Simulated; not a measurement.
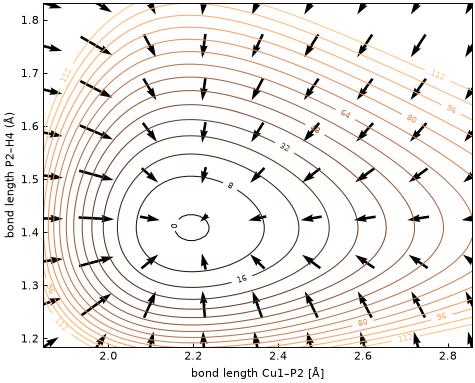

Energy landscape of Cu(PH3)(CN). The first coordinate is: bond length Cu1–P2; the second: bond length P2–H4. Nothing is relaxed (all other coordinates rigid). The scan uses a 9 × 9 grid. Points are written as (first, second). All energies are given in kJ/mol relative to the lowest grid point. All numbers below come from RKS PBE0-D4/def2-TZVP.

The picture shows contour lines labelled in kJ/mol (none above 112), dots at the grid points, arrows along the force (downhill), their lengths compressed. Between grid points the surface is interpolated. 

Question: Describe this landscape.

Answer: The lowest grid point is at (2.225 Å, 1.426 Å). No other kind of well shows on this grid. The highest grid point, (1.846 Å, 1.832 Å), lies 190 kJ/mol above the lowest. Round the minimum the two coordinates are nearly uncoupled.

The whole map (81 points run) took 13 min on 1 thread of Arm Neoverse V1, with other jobs on the host.
